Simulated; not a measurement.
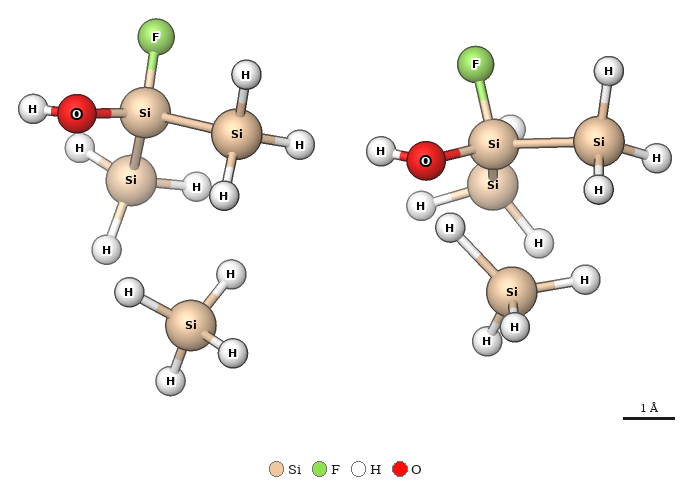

Two geometries of Si₄H₁₁OF (started from a transition state, displaced along its imaginary mode), drawn at one scale. One is the start of a relaxation, the other its converged end. Style: ball-and-stick. Shown from a free direction.

All numbers below come from RKS PBE0-D4/def2-TZVP. Set-up: force threshold 0.005 eV/Å; at most 200 steps.

**Which geometry has the lower energy?**

The left one is the relaxed one. After 49 accepted moves (54 points after the start) the energy has fallen by 42.4 kcal/mol. Largest force component: 2.7 eV/Å at the start, 0.0037 eV/Å at the end. The line search rejected the trial steps at points 7, 10, 48, 50, 52 of the run. The forces were under the threshold at step 45, but the run went on from there. An H atom moves most after the best rigid fit: 1.88 Å. Largest moves by element: H 1.88 Å, O 0.94 Å, F 0.91 Å, Si 0.81 Å. Near-neighbour distances that change, for instance: H–O 1.408 → 3.665 Å, H–Si 1.982 → 3.729 Å, Si–Si 2.960 → 4.325 Å, Si–Si 3.434 → 3.976 Å. Bond angles that change, for instance: H–Si–H 125.0° → 109.3°, F–Si–O 95.3° → 109.5°, Si–Si–O 115.4° → 105.7°. Groups turn about Si–Si by about 45°, Si–Si by about 30°.

Cost: the PBE0-D4/def2-TZVP run behind this (17 atoms in its input) took 75 s (wall time) on one NVIDIA H100 GPU, with 4 threads of AMD EPYC 7R13. The command was `dft run in.yaml --threads 4 --pin off --events-out ev --progress --plain --max-ram 41984MiB --backend cuda --devices 0, --max-vram 37GiB`. The host and GPU were shared, so the time is rough. The program was a development build.
